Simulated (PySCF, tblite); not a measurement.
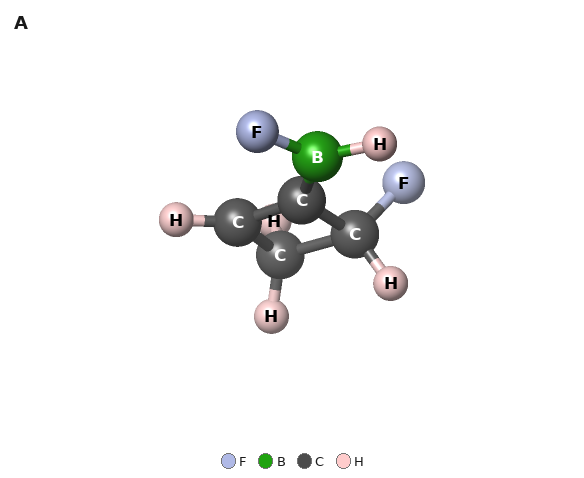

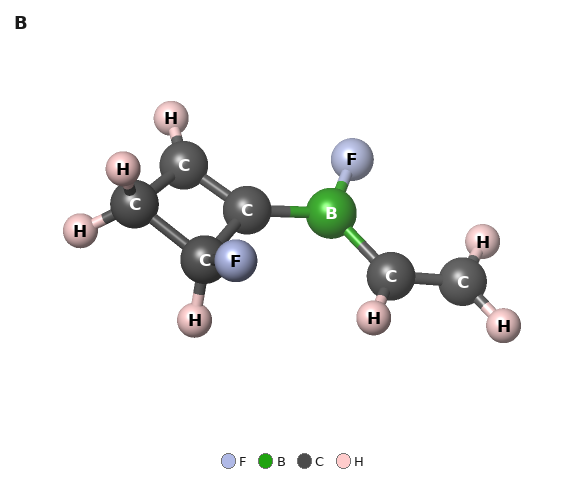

Two related species, optimised with GFN2-xTB; properties computed with PySCF 2.14.0. Both: charge 0, singlet.

> Identify both.

A is C4H5BF2 (FBC1=CC[C@H]1F), B is C6H7BF2 (C=CB(F)C1=CC[C@@H]1F).

Compare them. With ωB97X-D/def2-SVPD: dipole moment (D), HOMO–LUMO gap (eV), HOMO energy (Kohn–Sham orbital) (eV), lowest vertical singlet excitation (eV), mean static polarisability (bohr³). With PBE0/pcSseg-1: shielding of B (ppm), Hirshfeld charge of B (e), IAO charge of B (e). With GFN2-xTB: mean B–C length (Å), mean B–F length (Å).

| quantity | A | B |
| --- | --- | --- |
| dipole moment (D) | 2.37 | 1.54 |
| HOMO–LUMO gap (eV) | 9.88 | 9.32 |
| HOMO energy (Kohn–Sham orbital) (eV) | −10.04 | −9.69 |
| lowest vertical singlet excitation (eV) | 5.31 | 5.15 |
| mean static polarisability (bohr³) | 58.9 | 85.4 |
| shielding of B (ppm) | 58.1 | 64.1 |
| Hirshfeld charge of B (e) | 0.22 | 0.22 |
| IAO charge of B (e) | 0.38 | 0.47 |
| mean B–C length (Å) | 1.540 | 1.550 |
| mean B–F length (Å) | 1.320 | 1.331 |

Each is one conformer, and GFN2-xTB frequency runs at these geometries show minima.

The geometry is semi-empirical. Around B such bond lengths and angles can be off by a tenth of an ångström or more and by several degrees, and values that hang on the shape move with them.

Wall times with 12 to 16 atoms in the input: PBE0/pcSseg-1 NMR shielding in PySCF (2 runs), 28 to 65 s each; TDDFT wB97X-D/def2-SVPD in PySCF (2 runs), 58 s to 1.8 min each. They ran on one thread of Arm Neoverse N1. Each time covers all that its run computed. The hosts were shared, so the times are rough.
